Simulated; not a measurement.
# Which axis? Three views of SnPb

SnPb (space group P4/nmm, No. 129), a = 4.051 Å and c = 6.894 Å. Cell and atoms were relaxed with PBEsol.

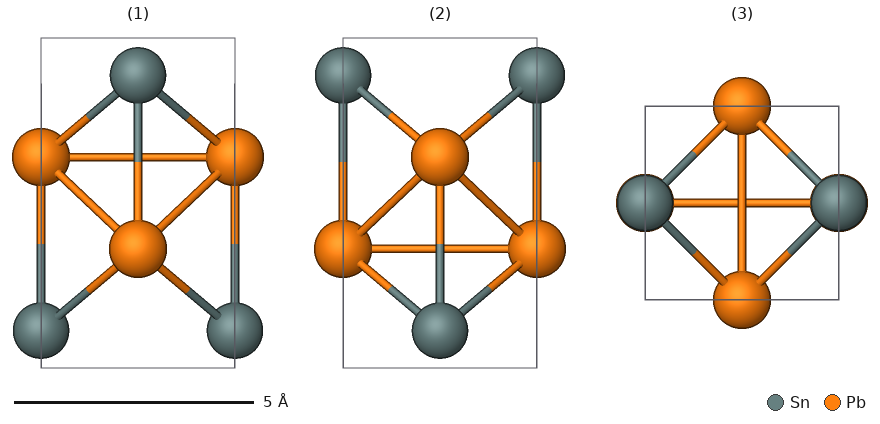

**Which panel looks down c?** Panel (3). Down c the outline of a tetragonal cell is a square, 4.05 Å on a side. The other two show rectangles of 4.05 by 6.89 Å.

Atoms that lie behind one another merge in such a view: the 8 balls drawn show at 6 places down a, 6 places down b and 4 places down c.

The structure was constructed for the calculation and doesn't come from an experiment.

Run time: 74 s on 4 threads of Arm Neoverse V1, shared host (cell relaxation, PBEsol, SnPb, 4 atoms, k-mesh 10×10×8, cutoff 420 eV).
